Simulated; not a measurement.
## From F to Br: the HOMO–LUMO gap

One atom is swapped for its congeners: CF4 (tetrafluoromethane) `FC(F)(F)F`; CClF3 `FC(F)(F)Cl`; CBrF3 (bromofluoroform) `FC(F)(F)Br`. All are singlets with charge 0.

Shapes, held fixed at every level: PBE0-D4/def2-TZVP. Programs: an electronic-structure code. Values in eV.

```
                level    CF4  CClF3  CBrF3
     SPW92/def2-TZVPP  12.13   7.30   5.79
 r2SCAN-D4/def2-TZVPP  13.48   8.04   6.42
  B3LYP-D4/def2-TZVPP  14.56   9.51   7.70
   PBE0-D4/def2-TZVPP  15.37  10.15   8.31
r2SCAN0-D4/def2-TZVPP  16.35  10.57   8.66
   wB97M-V/def2-TZVPP  19.46  14.84  12.80
```

At wB97M-V/def2-TZVPP the HOMO–LUMO gap falls at every step, from 19.46 to 12.80 eV. Every level shows the same order. Relativity is left out for Br unless named. Orbital gaps aren't excitation energies, and the LUMO depends on the basis.

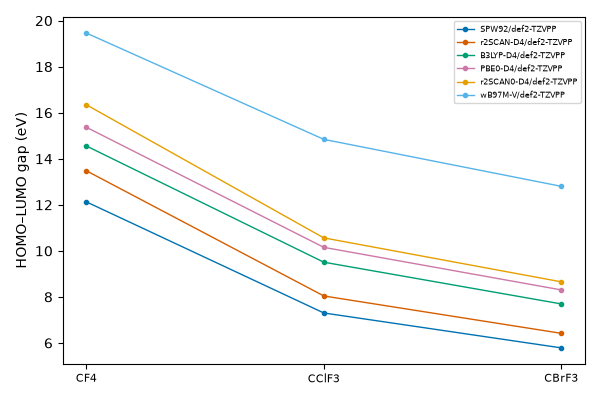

The trend along the series, level by level.

Timing: 18 timed runs behind this (inputs of 5 atoms) took 0.7 to 6.5 s of wall time each (median 2.2 s), on 2 to 4 threads of Arm Neoverse V2 (where recorded). Some hosts were shared, so the times are rough. The program was a development build.
